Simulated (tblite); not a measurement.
# C$_{6}$H$_{11}$ (charge −1): saddle-point search

- system: C$_{6}$H$_{11}$, charge −1
- method: GFN2-xTB saddle search (eigenvector following) and harmonic vibrations, gas phase (tblite 0.8.0)

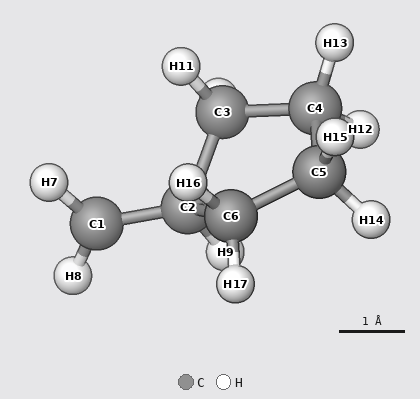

Figure 1. The input geometry (ball-and-stick view, seen at a tilt; atoms are numbered from 1 in the order of the input). Bond lengths as drawn: C–C 1.43 to 1.63 Å and C–H 1.08 to 1.10 Å.

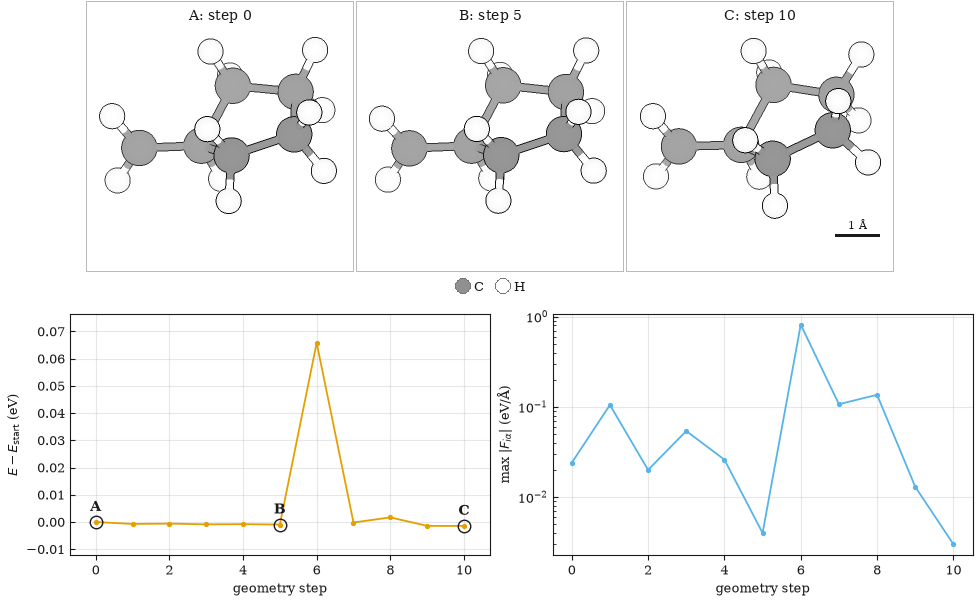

Figure 2. Frames of the saddle-point search (ball-and-stick view, seen at a tilt) above the curves, on which the letters mark them (steps are counted from 0).

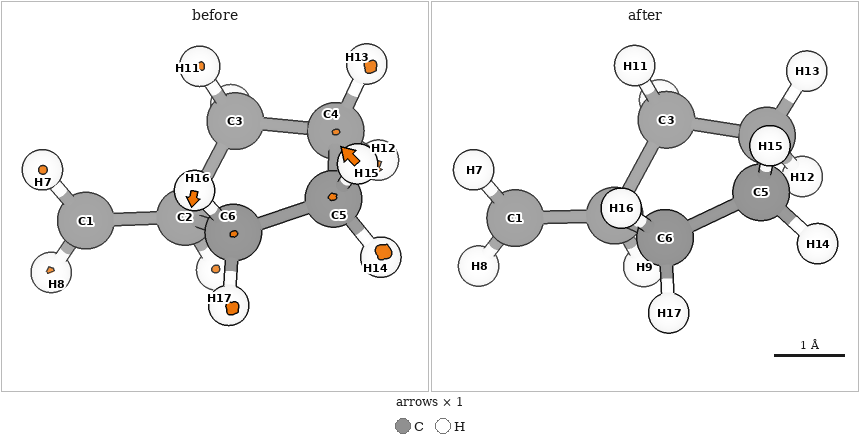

Figure 3. Before (left) and after (right) the saddle-point search, at one scale (ball-and-stick view, seen at a tilt). The orange arrows give the displacements, at true length. After 10 geometry steps the energy has fallen by 0.001 eV. The largest force component goes from 0.024 to 0.003 eV/Å. The largest move after the best rigid fit is that of H15, 0.36 Å. By element the largest moves are H 0.36 Å, C 0.11 Å. Among the contacts that change: C4–C5 1.548 → 1.542 Å, C5–C6 1.523 → 1.528 Å, C3–C4 1.521 → 1.516 Å. (Atoms are counted from 1 in the order of the input.)

The input that produced these results follows, with the program's output.

**Input file**
```
{"job": {"xc": "GFN2-xTB", "basis": "xTB", "kind": "saddle"}, "charge": -1, "multiplicity": 1}
C      2.312917     0.025000    -0.113514
C      0.948443    -0.127751     0.283379
C      0.021353     1.162327     0.294760
C     -1.409625     0.671262     0.451481
C     -1.459270    -0.724406    -0.217136
C     -0.031817    -1.047999    -0.636150
H      2.576809     0.523543    -1.037638
H      3.123778    -0.316429     0.512567
H      0.891659    -0.569816     1.290244
H      0.310471     1.850280     1.092458
H      0.152706     1.675010    -0.660514
H     -1.659960     0.583960     1.513422
H     -2.141425     1.352159    -0.000689
H     -1.834907    -1.466324     0.495361
H     -2.152245    -0.718346    -1.068256
H      0.142777    -0.765681    -1.675575
H      0.208335    -2.106788    -0.524199
```

The first line tells a small driver script what to run in tblite; the rest is the geometry in Å.

Run as:
```bash
OMP_NUM_THREADS=1 python <driver script> task.json out
```

**What the program printed**
```
step      E/eV     max force
  0    -504.25686   0.0330
  1    -504.25757   0.1163
  2    -504.25744   0.0210
  3    -504.25772   0.0606
  4    -504.25765   0.0268
  5    -504.25780   0.0040
  6    -504.19105   0.9298
  7    -504.25704   0.1224
  8    -504.25516   0.1547
  9    -504.25828   0.0145
 10    -504.25830   0.0032
lowest wavenumbers (cm-1): -779.5 12.0 129.8 183.2 408.9 422.0
```

**Trajectory as extended XYZ (Å, eV, eV/Å), 11 frames, from step=0 to step=10**
```
17
Properties=species:S:1:pos:R:3:forces:R:3 step=0 energy=-504.25686
C     2.3129    0.0250   -0.1135   -0.0150   0.0170   0.0240
C     0.9484   -0.1278    0.2834    0.0060   0.0070  -0.0100
C     0.0214    1.1623    0.2948   -0.0020   0.0000   0.0070
C    -1.4096    0.6713    0.4515   -0.0040   0.0040   0.0020
C    -1.4593   -0.7244   -0.2171    0.0050   0.0030  -0.0010
C    -0.0318   -1.0480   -0.6361    0.0070   0.0040   0.0030
H     2.5768    0.5235   -1.0376    0.0020  -0.0140  -0.0160
H     3.1238   -0.3164    0.5126    0.0010  -0.0140  -0.0050
H     0.8917   -0.5698    1.2902   -0.0030  -0.0020   0.0070
H     0.3105    1.8503    1.0925    0.0030   0.0010  -0.0020
H     0.1527    1.6750   -0.6605   -0.0010  -0.0030  -0.0030
H    -1.6600    0.5840    1.5134   -0.0050   0.0000   0.0020
H    -2.1414    1.3522   -0.0007   -0.0090  -0.0040   0.0040
H    -1.8349   -1.4663    0.4954    0.0110   0.0010  -0.0010
H    -2.1522   -0.7183   -1.0683    0.0090   0.0000  -0.0020
H     0.1428   -0.7657   -1.6756    0.0010  -0.0030  -0.0070
H     0.2083   -2.1068   -0.5242   -0.0050   0.0030  -0.0040
17
Properties=species:S:1:pos:R:3:forces:R:3 step=1 energy=-504.25757
C     2.3128    0.0151   -0.1142    0.0350   0.0280  -0.0630
C     0.9462   -0.1268    0.2817    0.0170  -0.0030   0.0040
C     0.0105    1.1730    0.2922   -0.0080   0.0100   0.0020
C    -1.4112    0.6661    0.4681   -0.0090  -0.0010   0.0030
C    -1.4566   -0.7152   -0.2299   -0.0090   0.0020   0.0030
C    -0.0215   -1.0392   -0.6292   -0.0040  -0.0050  -0.0050
H     2.5785    0.4336   -1.0813   -0.0170  -0.0470   0.1050
H     3.1221   -0.2790    0.5397   -0.0270   0.0180  -0.0420
H     0.8899   -0.5490    1.2974   -0.0040   0.0010  -0.0020
H     0.3053    1.8676    1.0815   -0.0020   0.0000  -0.0010
H     0.1278    1.6770   -0.6695   -0.0020  -0.0020   0.0040
H    -1.6357    0.5509    1.5340    0.0040   0.0030  -0.0200
H    -2.1646    1.3464    0.0486    0.0120  -0.0150   0.0080
H    -1.8523   -1.4703    0.4581    0.0070   0.0120  -0.0110
H    -2.1287   -0.6862   -1.0970    0.0100   0.0010   0.0140
H     0.1629   -0.7655   -1.6697   -0.0010  -0.0020   0.0010
H     0.2146   -2.0984   -0.5106   -0.0020   0.0000   0.0000
17
Properties=species:S:1:pos:R:3:forces:R:3 step=2 energy=-504.25744
C     2.3130    0.0187   -0.1130   -0.0100   0.0040   0.0180
C     0.9472   -0.1288    0.2820    0.0020   0.0030  -0.0050
C     0.0174    1.1667    0.2955    0.0000   0.0000   0.0030
C    -1.4112    0.6710    0.4547    0.0010   0.0020   0.0000
C    -1.4568   -0.7228   -0.2178    0.0040   0.0010  -0.0010
C    -0.0279   -1.0415   -0.6370    0.0040   0.0020   0.0020
H     2.5791    0.4864   -1.0522    0.0030  -0.0020  -0.0200
H     3.1223   -0.3045    0.5244    0.0030  -0.0070   0.0030
H     0.8888   -0.5653    1.2913   -0.0010  -0.0010   0.0030
H     0.3080    1.8547    1.0923    0.0010   0.0010   0.0000
H     0.1462    1.6784   -0.6606    0.0000  -0.0010  -0.0020
H    -1.6587    0.5796    1.5168   -0.0030  -0.0010   0.0060
H    -2.1482    1.3492    0.0066   -0.0070   0.0020   0.0000
H    -1.8294   -1.4681    0.4924    0.0030  -0.0030   0.0020
H    -2.1482   -0.7169   -1.0696    0.0010   0.0000  -0.0040
H     0.1460   -0.7558   -1.6758    0.0010  -0.0010  -0.0030
H     0.2124   -2.1009   -0.5300   -0.0020   0.0010  -0.0020
17
Properties=species:S:1:pos:R:3:forces:R:3 step=3 energy=-504.25772
C     2.3131    0.0128   -0.1128    0.0160   0.0180  -0.0360
C     0.9460   -0.1306    0.2803    0.0110  -0.0010   0.0010
C     0.0126    1.1718    0.2980   -0.0020   0.0050   0.0010
C    -1.4137    0.6709    0.4576    0.0000  -0.0010   0.0000
C    -1.4541   -0.7213   -0.2186    0.0010   0.0010   0.0000
C    -0.0230   -1.0338   -0.6372    0.0000  -0.0040  -0.0030
H     2.5804    0.4355   -1.0756   -0.0090  -0.0260   0.0540
H     3.1214   -0.2862    0.5389   -0.0120   0.0070  -0.0190
H     0.8874   -0.5599    1.2928   -0.0030  -0.0010   0.0020
H     0.3042    1.8575    1.0961    0.0000   0.0010   0.0000
H     0.1400    1.6850   -0.6574    0.0000   0.0000  -0.0010
H    -1.6597    0.5752    1.5199    0.0000   0.0000   0.0010
H    -2.1552    1.3466    0.0124   -0.0010   0.0000   0.0000
H    -1.8241   -1.4703    0.4891    0.0010   0.0000   0.0000
H    -2.1437   -0.7162   -1.0718    0.0010   0.0000  -0.0010
H     0.1502   -0.7431   -1.6750    0.0000  -0.0010   0.0000
H     0.2181   -2.0938   -0.5368   -0.0010   0.0010  -0.0010
17
Properties=species:S:1:pos:R:3:forces:R:3 step=4 energy=-504.25765
C     2.3129    0.0164   -0.1132   -0.0100  -0.0010   0.0200
C     0.9469   -0.1286    0.2817   -0.0020   0.0010  -0.0030
C     0.0150    1.1693    0.2950    0.0000  -0.0010   0.0010
C    -1.4116    0.6700    0.4582    0.0000   0.0010   0.0000
C    -1.4560   -0.7209   -0.2204    0.0020   0.0010  -0.0010
C    -0.0256   -1.0395   -0.6357    0.0020   0.0030   0.0020
H     2.5796    0.4657   -1.0609    0.0040   0.0050  -0.0260
H     3.1220   -0.2962    0.5297    0.0050  -0.0050   0.0070
H     0.8881   -0.5608    1.2929    0.0010   0.0000   0.0010
H     0.3067    1.8587    1.0901    0.0010   0.0000   0.0000
H     0.1407    1.6791   -0.6625    0.0000   0.0000  -0.0010
H    -1.6536    0.5726    1.5212   -0.0010  -0.0010   0.0030
H    -2.1533    1.3478    0.0170   -0.0030   0.0010   0.0000
H    -1.8326   -1.4690    0.4847    0.0010  -0.0020   0.0010
H    -2.1433   -0.7104   -1.0755    0.0000   0.0000  -0.0020
H     0.1503   -0.7553   -1.6747    0.0000   0.0000  -0.0020
H     0.2138   -2.0990   -0.5277   -0.0010   0.0000  -0.0010
17
Properties=species:S:1:pos:R:3:forces:R:3 step=5 energy=-504.25780
C     2.3129    0.0149   -0.1136    0.0000   0.0020   0.0010
C     0.9466   -0.1287    0.2814    0.0000   0.0000  -0.0010
C     0.0127    1.1715    0.2949    0.0000   0.0000   0.0010
C    -1.4120    0.6689    0.4615   -0.0010   0.0000   0.0000
C    -1.4556   -0.7189   -0.2233    0.0000   0.0000   0.0000
C    -0.0235   -1.0379   -0.6339    0.0010   0.0010   0.0000
H     2.5793    0.4457   -1.0709    0.0000  -0.0040   0.0000
H     3.1220   -0.2869    0.5348   -0.0010   0.0000  -0.0010
H     0.8883   -0.5566    1.2945    0.0000   0.0000   0.0010
H     0.3054    1.8617    1.0888    0.0000   0.0000   0.0000
H     0.1360    1.6801   -0.6635    0.0000   0.0000   0.0000
H    -1.6490    0.5658    1.5252    0.0000   0.0000   0.0000
H    -2.1577    1.3468    0.0268   -0.0010  -0.0010   0.0010
H    -1.8370   -1.4697    0.4766    0.0010   0.0000  -0.0010
H    -2.1382   -0.7034   -1.0819    0.0010   0.0000   0.0000
H     0.1547   -0.7558   -1.6732    0.0000   0.0000  -0.0010
H     0.2150   -2.0975   -0.5242    0.0000   0.0000   0.0000
17
Properties=species:S:1:pos:R:3:forces:R:3 step=6 energy=-504.19105
C     2.3102    0.0270   -0.1273   -0.0130   0.0030   0.0100
C     0.9506   -0.1048    0.2935    0.0260   0.0080  -0.0380
C     0.0009    1.1761    0.2521   -0.1200   0.0510   0.0260
C    -1.3882    0.6305    0.5409   -0.3210  -0.0790   0.1230
C    -1.4774   -0.6658   -0.3192   -0.3540  -0.1480  -0.0610
C    -0.0160   -1.0885   -0.5707   -0.1950  -0.1260  -0.2080
H     2.5617    0.4323   -1.1002   -0.0040  -0.0130   0.0210
H     3.1299   -0.2423    0.5231   -0.0160   0.0030  -0.0180
H     0.9098   -0.4796    1.3299    0.0030   0.0180  -0.0620
H     0.3173    1.9332    0.9795   -0.0510  -0.0970  -0.0870
H     0.0480    1.6161   -0.7528   -0.0190  -0.0690   0.1830
H    -1.4580    0.3736    1.6272   -0.0170   0.1370  -0.6840
H    -2.2210    1.3445    0.3094    0.4530  -0.4400   0.1160
H    -2.0719   -1.4616    0.2172    0.4680   0.6540  -0.4440
H    -2.0153   -0.4493   -1.2878    0.4160  -0.1600   0.8160
H     0.2565   -0.9497   -1.6320   -0.1380  -0.0830   0.3940
H     0.1758   -2.1425   -0.3078   -0.1160   0.3400  -0.0900
17
Properties=species:S:1:pos:R:3:forces:R:3 step=7 energy=-504.25704
C     2.3065    0.0304   -0.1432   -0.0030   0.0010  -0.0020
C     0.9518   -0.1062    0.2891    0.0040   0.0000  -0.0010
C    -0.0021    1.1731    0.2693   -0.0020   0.0030   0.0040
C    -1.3927    0.6267    0.5276    0.0490   0.0030  -0.0160
C    -1.4689   -0.6611   -0.3157    0.1000   0.0430   0.0350
C    -0.0236   -1.0910   -0.5639    0.0140   0.0060   0.0090
H     2.5491    0.4364   -1.1175   -0.0020   0.0010  -0.0010
H     3.1322   -0.2359    0.5001   -0.0010   0.0010  -0.0040
H     0.9237   -0.4854    1.3228    0.0030   0.0000  -0.0040
H     0.3055    1.9104    1.0145   -0.0030  -0.0090  -0.0020
H     0.0563    1.6341   -0.7193    0.0000   0.0020   0.0110
H    -1.4902    0.3802    1.5883   -0.0180  -0.0070   0.0490
H    -2.2015    1.3227    0.2735   -0.0280   0.0290  -0.0220
H    -2.0453   -1.4280    0.2058   -0.0630  -0.0840   0.0630
H    -1.9854   -0.4522   -1.2549   -0.0540   0.0240  -0.1070
H     0.2432   -0.9737   -1.6145    0.0030  -0.0040  -0.0170
H     0.1542   -2.1316   -0.2867    0.0000  -0.0080   0.0060
17
Properties=species:S:1:pos:R:3:forces:R:3 step=8 energy=-504.25516
C     2.3014    0.0410   -0.1756   -0.0100  -0.0010   0.0100
C     0.9589   -0.1109    0.2932    0.0290   0.0010  -0.0030
C     0.0045    1.1684    0.3039   -0.0130   0.0410  -0.0110
C    -1.4013    0.6350    0.5102   -0.0460   0.0390   0.0730
C    -1.4648   -0.6611   -0.3217   -0.1360  -0.0620  -0.0400
C    -0.0209   -1.1037   -0.5445    0.0080  -0.0200  -0.0220
H     2.5099    0.4568   -1.1548   -0.0030  -0.0090   0.0320
H     3.1494   -0.2204    0.4408   -0.0210   0.0060  -0.0090
H     0.9592   -0.4976    1.3249    0.0020   0.0100  -0.0180
H     0.3017    1.8721    1.0879   -0.0160  -0.0340  -0.0680
H     0.0915    1.6713   -0.6639   -0.0100  -0.0370   0.0570
H    -1.5536    0.4013    1.5727    0.0190   0.0340  -0.1050
H    -2.1931    1.3391    0.2082    0.0810  -0.0510   0.0540
H    -2.0571   -1.4245    0.2045    0.0510   0.0850  -0.0750
H    -1.9713   -0.4592   -1.2771    0.0550  -0.0350   0.1090
H     0.2542   -1.0196   -1.5976    0.0030   0.0010   0.0340
H     0.1444   -2.1390   -0.2361    0.0080   0.0310  -0.0200
17
Properties=species:S:1:pos:R:3:forces:R:3 step=9 energy=-504.25828
C     2.3047    0.0358   -0.1543    0.0020   0.0020  -0.0040
C     0.9550   -0.1072    0.2909   -0.0040  -0.0010   0.0010
C     0.0015    1.1693    0.2806    0.0010  -0.0090   0.0000
C    -1.3947    0.6299    0.5217    0.0020  -0.0090  -0.0030
C    -1.4684   -0.6618   -0.3174   -0.0070  -0.0030  -0.0020
C    -0.0238   -1.0977   -0.5572   -0.0010   0.0020   0.0000
H     2.5355    0.4597   -1.1238    0.0000   0.0010   0.0000
H     3.1380   -0.2354    0.4767    0.0030  -0.0010   0.0010
H     0.9372   -0.4914    1.3227    0.0000  -0.0010   0.0020
H     0.3059    1.8962    1.0365    0.0040   0.0080   0.0100
H     0.0690    1.6428   -0.7008    0.0020   0.0060  -0.0130
H    -1.5131    0.3897    1.5830   -0.0030  -0.0020   0.0100
H    -2.1951    1.3308    0.2499   -0.0050   0.0060  -0.0040
H    -2.0526   -1.4274    0.2064    0.0020   0.0050  -0.0030
H    -1.9820   -0.4552   -1.2634    0.0030  -0.0010   0.0050
H     0.2461   -0.9933   -1.6087    0.0010   0.0000  -0.0040
H     0.1498   -2.1357   -0.2678    0.0010  -0.0030   0.0010
17
Properties=species:S:1:pos:R:3:forces:R:3 step=10 energy=-504.25830
C     2.3047    0.0363   -0.1546    0.0010   0.0010  -0.0020
C     0.9551   -0.1072    0.2911    0.0000   0.0000   0.0000
C     0.0021    1.1687    0.2807    0.0000   0.0000   0.0000
C    -1.3947    0.6300    0.5213   -0.0010   0.0000   0.0010
C    -1.4687   -0.6622   -0.3171    0.0020   0.0010   0.0010
C    -0.0243   -1.0985   -0.5571    0.0000   0.0000   0.0000
H     2.5351    0.4654   -1.1221    0.0000  -0.0010   0.0030
H     3.1385   -0.2372    0.4750    0.0000   0.0000  -0.0010
H     0.9374   -0.4924    1.3226    0.0000   0.0000   0.0000
H     0.3066    1.8956    1.0371    0.0000   0.0010   0.0010
H     0.0702    1.6426   -0.7010    0.0000   0.0000   0.0000
H    -1.5145    0.3907    1.5830    0.0000   0.0010  -0.0020
H    -2.1944    1.3315    0.2480    0.0010  -0.0010   0.0000
H    -2.0530   -1.4270    0.2071   -0.0010  -0.0010   0.0010
H    -1.9823   -0.4559   -1.2630   -0.0010   0.0000  -0.0020
H     0.2455   -0.9946   -1.6088    0.0000   0.0000   0.0000
H     0.1494   -2.1365   -0.2671    0.0000   0.0000   0.0000
```

**Results in brief**

| quantity | value |
| --- | --- |
| outcome | converged |
| total energy | −504.2583 eV |
| point group | C1 |
| hardware | 1 CPU thread, shared host |
| wall time | 2.4 s |
| peak memory | 0.2 GiB |

Hardware: one thread of Intel Xeon Platinum 8581C. The machine was shared with other jobs.
